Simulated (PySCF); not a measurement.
# C$_{5}$H$_{5}$ClO$_{2}$Si: what the fields show

```tsv
atom	x (Å)	y (Å)	z (Å)
O	-2.8062	0.7137	0.4550
C	-2.0002	-0.0703	0.0147
O	-2.3730	-1.2647	-0.4981
C	-0.5600	0.1032	-0.0461
C	0.0700	1.2107	0.4078
C	1.5049	1.2376	0.2827
C	2.0436	0.1398	-0.2790
Cl	3.7233	-0.0377	-0.5228
Si	0.6852	-1.1304	-0.7356
H	-3.3370	-1.3558	-0.4447
H	-0.4604	2.0433	0.8463
H	2.0717	2.0902	0.6233
H	0.8238	-2.3523	0.0481
H	0.6138	-1.3276	-2.1786
```

Geometry: GFN2-xTB.

These are results of PySCF 2.14.0, CAM-B3LYP/def2-SVPD, SCF density, gas phase, not measurements.

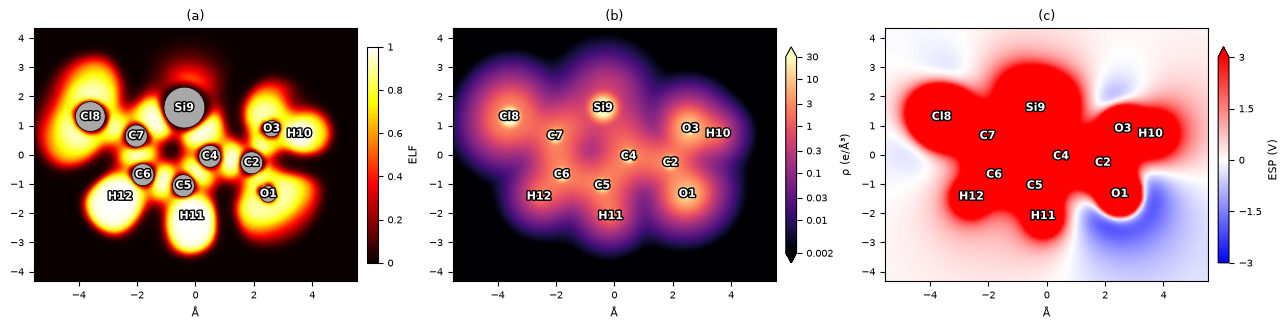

Figure 1. (a) ELF; (b) electron density; (c) electrostatic potential on the plane of atoms C7, C6 and H12. Grey discs cover the atomic cores in the ELF map.

Describe what can be read from this map.

Answer.
- Atoms in the plane: O, C, Cl, Si and H.
- C–O (1.21 Å): ρ at the midpoint is about 3.4 e/Å³; the ELF peaks at about 0.85 between the atoms (a multiple bond).
- C–C (1.35 Å): the density is about 2.3 e/Å³ at the midpoint; the ELF peaks at about 0.95 between the atoms; localised, covalent bonding.
- C–Cl (1.71 Å): ρ is about 1.5 e/Å³ halfway; the ELF peaks at about 0.90 between the atoms (a covalent bond).
- C–Si (1.88 Å): the density is about 0.95 e/Å³ at the midpoint; the ELF peaks at about 0.95 between the atoms, as expected for a covalent bond.
- O–H (0.97 Å): the density is about 3.7 e/Å³ at the midpoint; the ELF climbs to about 1 towards the hydrogen, as it does in any bond to H: an ordinary covalent bond to hydrogen.
- The ELF also peaks beside O1, Cl8 and O3, away from the bonds: lone-pair regions.
- In this plane, outside the dense part of the molecule, the potential is most negative (−2.0 V) near O1.

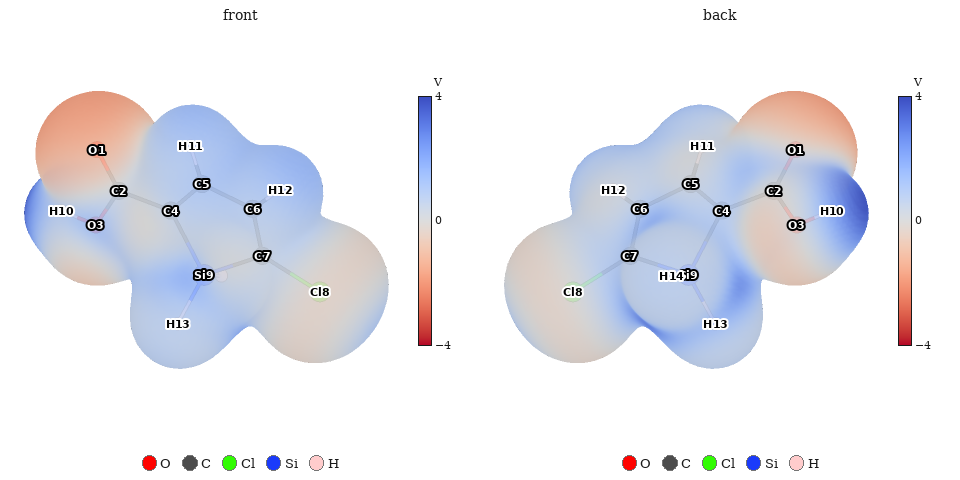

Figure 2. The electrostatic potential painted on the density surface at 0.004 e/bohr³, seen from the front and from behind; the colour scale runs from red (negative) to blue (positive).

Which sites attract a positive test charge, and which a negative one?

Answer. A positive charge is drawn to the negative regions and a negative charge to the positive ones. The most negative region (about −1.8 V) lies over O1, the most positive (about +3.6 V) over H10. Cl8 shows a σ-hole: about +1.0 V at the tip opposite its bond, against about −0.2 V on its flanks. O1 is a likely acceptor of a hydrogen bond.

Time and hardware: the TDDFT CAM-B3LYP/def2-SVPD run behind this (14 atoms in its input) took 68 s on one thread of Arm Neoverse V2, with a peak memory of 1.1 GiB. The host was shared with other jobs, which can slow a run.
